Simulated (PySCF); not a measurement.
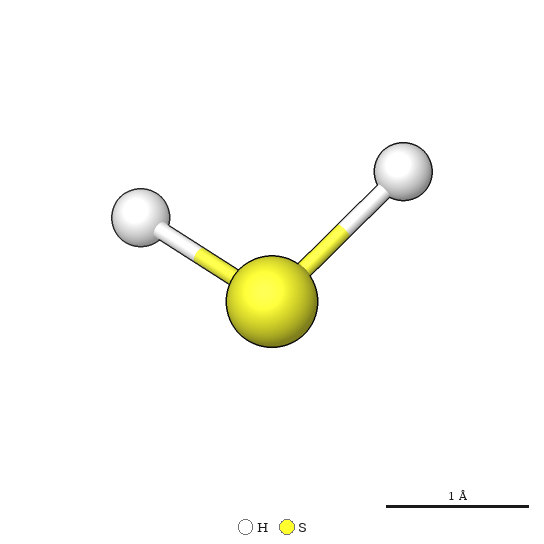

Rendered structure (ball-and-stick style).

The computed structure is the end point of a PBE0-D4/def2-TZVP optimisation. No frequency run is at hand to confirm it as a minimum.

What does the picture show?

Formula H₂S. This geometry has C2v symmetry. Coordination: 1 S bent.

Timing: the PBE0-D4/def2-TZVP relaxation behind this (3 atoms in its input) took 1.9 s of wall time on 4 threads of Arm Neoverse V2. The host was shared, so the time is rough.
